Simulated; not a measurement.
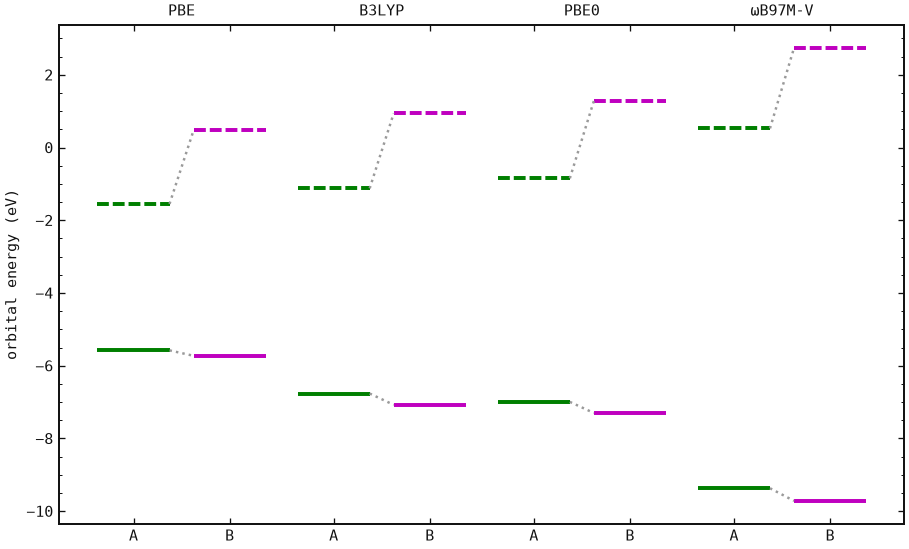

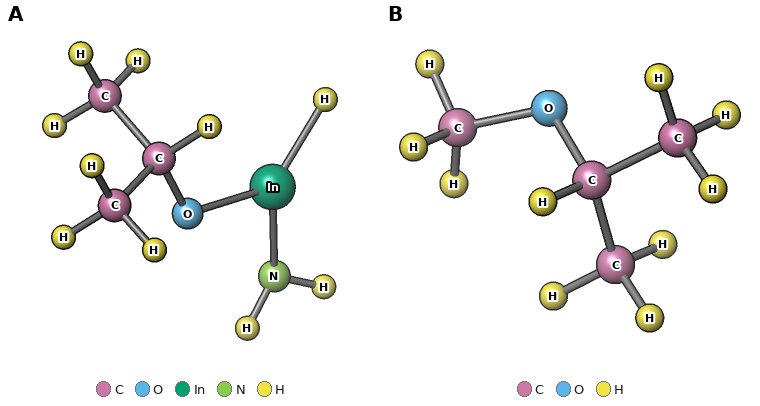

One change: A, C₃H₁₀InNO (SMILES CC(C)[O][InH][NH2]), becomes B, C₄H₁₀O (SMILES COC(C)C). InNH₃ (bound through In) on O is replaced by CH₃. HOMO (solid) and LUMO (dashed) computed in def2-TZVPP at PBE0-D4/def2-TZVP geometries, both minima by their frequencies, gas phase. Empty levels above zero depend strongly on the basis.

What does the change do to HOMO and LUMO?

PBE: the HOMO falls by 0.15 eV, the LUMO rises by 2.02 eV, and the separation goes from 4.03 to 6.20 eV. B3LYP: the HOMO falls by 0.31 eV, the LUMO rises by 2.06 eV, and the separation goes from 5.64 to 8.02 eV. PBE0: the HOMO falls by 0.31 eV, the LUMO rises by 2.13 eV, and the separation goes from 6.15 to 8.58 eV. ωB97M-V: the HOMO falls by 0.35 eV, the LUMO rises by 2.21 eV, and the separation goes from 9.90 to 12.45 eV.

Do the functionals agree on the effect?

They agree on the direction for both levels; the HOMO shift lies between −0.35 and −0.15 eV and the LUMO shift between 2.02 and 2.21 eV, while the separations themselves differ by up to 6.3 eV between functionals.

Note: core potentials past krypton; spin-orbit coupling is left out, and with In it can shift these values; one conformer of each flexible molecule.
